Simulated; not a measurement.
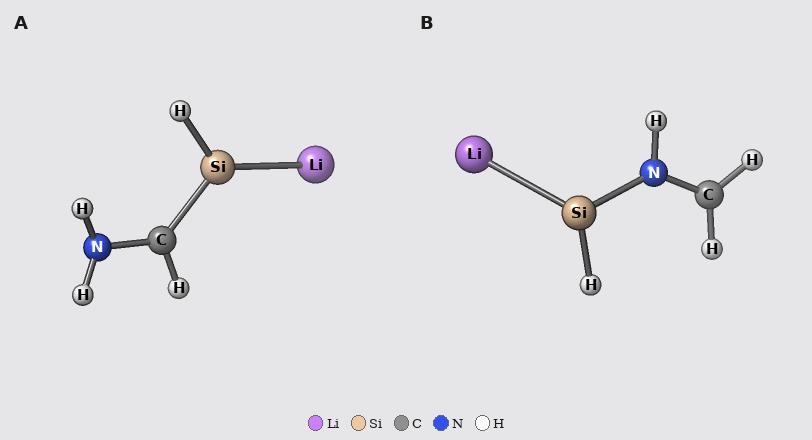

2 stationary structures of one formula. Geometries: PBE0-D4/def2-TZVP. Electronic energies: RHF-CCSD(T) (frozen core)/def2-TZVPP, without zero-point energy. No frequency run is at hand to confirm each as a minimum. Each is one conformer, not always the lowest.

Question: Which is lowest in energy, and by how much?

Answer: A is lowest (C1); B lies 9.7 kcal/mol above it (C1).

Of two timed runs behind this (CCSD(T)/def2-TZVPP; inputs of 8 atoms), the shorter took 32 s of wall time and the longer 34 s, on 2 threads of Arm Neoverse V1. The hosts were shared, and the program was a development build.
